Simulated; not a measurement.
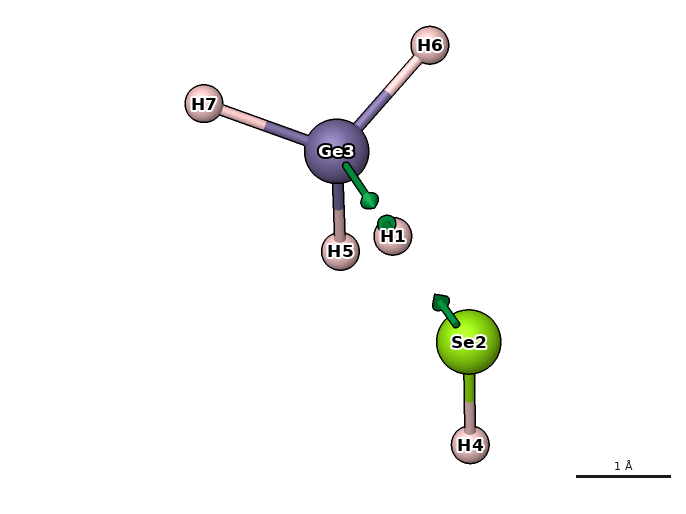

Arrows show the forces on the atoms, 0.6 Å of arrow for 1 eV/Å; forces under a tenth of the largest aren't drawn. State: neutral, doublet. Level of theory: PBE0-D4/def2-SVP.

Q: On which atom is the force largest, and how large is it?

A: On Ge3: 1.69 eV/Å.

List the force components in the frame of the picture (x right, y up, z towards the viewer), in eV/Å.

| atom | Fx | Fy | Fz |
| --- | --- | --- | --- |
| H1 | −0.11 | 0.22 | −0.71 |
| Se2 | −0.40 | 0.57 | −0.71 |
| Ge3 | 0.52 | −0.78 | 1.41 |
| H4 | 0.00 | −0.01 | 0.00 |
| H5 | 0.00 | 0.00 | 0.00 |
| H6 | 0.00 | 0.00 | 0.00 |
| H7 | −0.01 | 0.00 | 0.00 |

Timing: the PBE0-D4/def2-SVP run behind this (7 atoms in its input) took 54 s on 4 threads of Arm Neoverse V1. The host was shared, and the program was a development build.
